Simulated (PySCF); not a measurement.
# FNa (SMILES [F][Na]) at CISD/STO-6G

Aim: the vertical singlet–triplet gap of FNa at CISD/STO-6G, from 2 runs. Input form: a Python script.

Program for the calculation: PySCF 2.14.0.

### 1 The molecule

The species is FNa (2 atoms), typed as a singlet with charge 0. SMILES: `[F][Na]`. The coordinates come from a PBE0-D4/def2-TZVP relaxation.

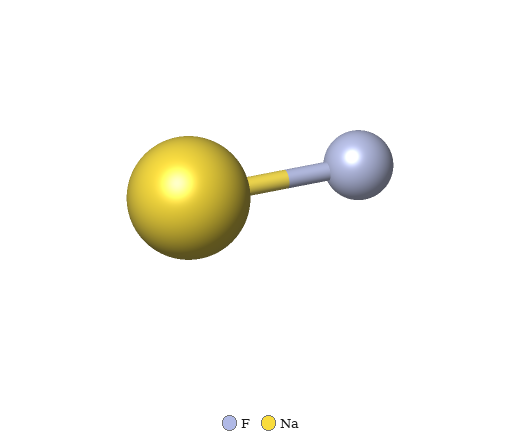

The structure, seen from a chosen angle (fluorine light blue, sodium yellow).

### 2 The energy at CISD/STO-6G

File calc.py:

```python
from pyscf import gto, ci

mol = gto.Mole()
mol.atom = 'F -0.804100 0.240100 -0.422400; Na 0.833600 -0.300300 0.426500'
mol.basis = 'sto-6g'
mol.max_memory = 1860
mol.verbose = 4
mol.build()

calc0 = mol.RHF()
calc0.conv_tol = 1e-10
calc0.kernel()
if not calc0.converged:
    calc0 = calc0.newton().run(calc0.mo_coeff, calc0.mo_occ)

cisd = ci.CISD(calc0, frozen=2)
cisd.kernel()
etot = cisd.e_tot
print('Final energy', etot)
```

The run is started by

```
$ OMP_NUM_THREADS=1 python calc.py
```

What it wrote:

```text
PySCF version 2.14.0

[INPUT] num. atoms = 2
[INPUT] num. electrons = 20
[INPUT] charge = 0
[INPUT] spin (= nelec alpha-beta = 2S) = 0
[INPUT] symmetry False subgroup None
[INPUT] Mole.unit = angstrom
[INPUT] Symbol           X                Y                Z      unit          X                Y                Z       unit  Magmom
[INPUT]  1 F     -0.804100000000   0.240100000000  -0.422400000000 AA   -1.519528776763   0.453723242508  -0.798220315016 Bohr   0.0
[INPUT]  2 Na     0.833600000000  -0.300300000000   0.426500000000 AA    1.575275697437  -0.567484755207   0.805968192127 Bohr   0.0

nuclear repulsion = 27.2549436184577
number of shells = 8
number of NR pGTOs = 84
number of NR cGTOs = 14
basis = sto-6g
ecp = {}

******** <class 'pyscf.scf.hf.RHF'> ********
method = RHF
initial guess = minao
damping factor = 0
level_shift factor = 0
DIIS = <class 'pyscf.scf.diis.CDIIS'>
diis_start_cycle = 1
diis_space = 8
diis_damp = 0
SCF conv_tol = 1e-10
SCF conv_tol_grad = None
SCF max_cycles = 50
direct_scf = True
direct_scf_tol = 1e-13
Set gradient conv threshold to 1e-05
Initial guess from minao.
init E= -259.62688379962
  HOMO = -0.675088218723464  LUMO = 0.238557528863319  gap/eV = 24.86157
cycle= 1 E= -260.062274940679  delta_E= -0.435  |g|= 0.301  |ddm|= 1.05
  HOMO = 0.0317077731740779  LUMO = 0.414907027167657  gap/eV = 10.42738
cycle= 2 E= -260.119365481754  delta_E= -0.0571  |g|= 0.0666  |ddm|= 0.709
  HOMO = -0.0900245008111333  LUMO = 0.44962697789097  gap/eV = 14.68466
cycle= 3 E= -260.121106523302  delta_E= -0.00174  |g|= 0.0163  |ddm|= 0.0987
  HOMO = -0.103981976601606  LUMO = 0.448805364596529  gap/eV = 15.04211
cycle= 4 E= -260.121295664515  delta_E= -0.000189  |g|= 0.00518  |ddm|= 0.039
  HOMO = -0.103177958968005  LUMO = 0.448949435205829  gap/eV = 15.02415
cycle= 5 E= -260.121322847819  delta_E= -2.72e-05  |g|= 0.000428  |ddm|= 0.0195
  HOMO = -0.103446371712145  LUMO = 0.449026900935507  gap/eV = 15.03356
cycle= 6 E= -260.121323044005  delta_E= -1.96e-07  |g|= 9.7e-05  |ddm|= 0.00175
  HOMO = -0.103438297614543  LUMO = 0.449017497827057  gap/eV = 15.03309
cycle= 7 E= -260.121323048934  delta_E= -4.93e-09  |g|= 1.27e-05  |ddm|= 0.000224
  HOMO = -0.103449420973845  LUMO = 0.449020435903763  gap/eV = 15.03347
cycle= 8 E= -260.121323049065  delta_E= -1.31e-10  |g|= 1.68e-06  |ddm|= 4.54e-05
  HOMO = -0.103449027124053  LUMO = 0.449020155396024  gap/eV = 15.03345
cycle= 9 E= -260.121323049065  delta_E= -7.96e-13  |g|= 1.75e-07  |ddm|= 3.72e-06
  HOMO = -0.103449053938194  LUMO = 0.449020167116258  gap/eV = 15.03345
Extra cycle  E= -260.121323049066  delta_E= -3.41e-13  |g|= 5.13e-08  |ddm|= 4.06e-07
converged SCF energy = -260.121323049066

******** <class 'pyscf.ci.cisd.RCISD'> ********
CISD nocc = 8, nmo = 12
frozen orbitals 2
max_cycle = 50
direct = 0
conv_tol = 1e-09
max_cycle = 50
max_space = 12
lindep = 0
nroots = 1
Init t2, MP2 energy = -0.0530766997906294
RCISD converged
E(RCISD) = -260.1775551963576  E_corr = -0.05623214729179814
Final energy -260.1775551963576
```

It took 1 s on 1 thread of Intel Xeon Platinum 8259CL at 2.50GHz (Skylake/Cascade Lake), shared host; peak memory 0.12 GiB.

### 3 The triplet

File run.py:

```python
from pyscf import gto, scf, ci

mol = gto.M(
    atom=[
    ('F', (-0.804100, 0.240100, -0.422400)),
    ('Na', (0.833600, -0.300300, 0.426500)),
],
    verbose=4,
    basis='sto-6g',
    spin=2,
    max_memory=1860,
    charge=0,
)

mf = scf.UHF(mol)
mf.conv_tol = 1e-10
mf.kernel()
if not mf.converged:
    mf = mf.newton().run(mf.mo_coeff, mf.mo_occ)

cisd = ci.CISD(mf, frozen=2)
cisd.kernel()
e_final = cisd.e_tot
print('Final energy', e_final)
```

The run is started by

```
$ OMP_NUM_THREADS=1 python run.py
```

What it wrote:

```text
PySCF version 2.14.0

[INPUT] num. atoms = 2
[INPUT] num. electrons = 20
[INPUT] charge = 0
[INPUT] spin (= nelec alpha-beta = 2S) = 2
[INPUT] symmetry False subgroup None
[INPUT] Mole.unit = angstrom
[INPUT] Symbol           X                Y                Z      unit          X                Y                Z       unit  Magmom
[INPUT]  1 F     -0.804100000000   0.240100000000  -0.422400000000 AA   -1.519528776763   0.453723242508  -0.798220315016 Bohr   0.0
[INPUT]  2 Na     0.833600000000  -0.300300000000   0.426500000000 AA    1.575275697437  -0.567484755207   0.805968192127 Bohr   0.0

nuclear repulsion = 27.2549436184577
number of shells = 8
number of NR pGTOs = 84
number of NR cGTOs = 14
basis = sto-6g
ecp = {}

******** <class 'pyscf.scf.uhf.UHF'> ********
method = UHF
initial guess = minao
damping factor = 0
level_shift factor = 0
DIIS = <class 'pyscf.scf.diis.CDIIS'>
diis_start_cycle = 1
diis_space = 8
diis_damp = 0
SCF conv_tol = 1e-10
SCF conv_tol_grad = None
SCF max_cycles = 50
direct_scf = True
direct_scf_tol = 1e-13
number electrons alpha = 11  beta = 9
Set gradient conv threshold to 1e-05
init E= -259.62688379962
[... the frontier-level lines of each cycle are left out ...]



cycle= 1 E= -259.922039430812  delta_E= -0.295  |g|= 0.0962  |ddm|= 1.73
cycle= 2 E= -259.926550988282  delta_E= -0.00451  |g|= 0.0226  |ddm|= 0.106
cycle= 3 E= -259.926838899364  delta_E= -0.000288  |g|= 0.00547  |ddm|= 0.0279
cycle= 4 E= -259.926888030489  delta_E= -4.91e-05  |g|= 0.00138  |ddm|= 0.0203
cycle= 5 E= -259.926892074933  delta_E= -4.04e-06  |g|= 0.000144  |ddm|= 0.0077
cycle= 6 E= -259.926892111952  delta_E= -3.7e-08  |g|= 3.57e-05  |ddm|= 0.000647
cycle= 7 E= -259.926892113589  delta_E= -1.64e-09  |g|= 3.86e-06  |ddm|= 0.000131
cycle= 8 E= -259.926892113602  delta_E= -1.31e-11  |g|= 3.64e-07  |ddm|= 8.47e-06
Extra cycle  E= -259.926892113602  delta_E= -5.68e-14  |g|= 1.15e-07  |ddm|= 4.01e-07
converged SCF energy = -259.926892113602  <S^2> = 2.000487  2S+1 = 3.0003246

******** <class 'pyscf.ci.ucisd.UCISD'> ********
CISD nocc = (np.int64(9), np.int64(7)), nmo = (12, 12)
frozen orbitals 2
max_cycle = 50
direct = 0
conv_tol = 1e-09
max_cycle = 50
max_space = 12
lindep = 0
nroots = 1
Init t2, MP2 energy = -0.040544000469525
UCISD converged
E(UCISD) = -259.9689062166604  E_corr = -0.04201410305817736
Final energy -259.9689062166604
```

Run time: 1.3 s. Hardware: 1 thread of Intel Xeon Platinum 8259CL at 2.50GHz (Skylake/Cascade Lake), shared host; peak memory 0.1 GiB.

### 4 Results

At CISD/STO-6G, 2 core orbitals frozen:

| quantity | value |
| --- | --- |
| singlet: total energy | -260.17756 Eh |
| singlet: dipole moment (Hartree–Fock density) | 7.01 D |
| singlet: HOMO energy (Hartree–Fock orbitals) | -2.81 eV |
| singlet: LUMO energy (Hartree–Fock orbitals) | 12.22 eV |
| singlet: HOMO–LUMO gap (Hartree–Fock orbitals) | 15.03 eV |
| singlet: correlation energy (2 core orbitals frozen) | -56.2 mEh |
| triplet: total energy | -259.96891 Eh |
| triplet: dipole moment (Hartree–Fock density) | 1.46 D |
| triplet: correlation energy (2 core orbitals frozen) | -42.0 mEh |
| triplet: ⟨S²⟩ | 2.000 |
| vertical energy of the triplet above the singlet | 5.678 eV |

In words: At this shape the triplet lies 5.68 eV (131 kcal/mol) above the singlet.
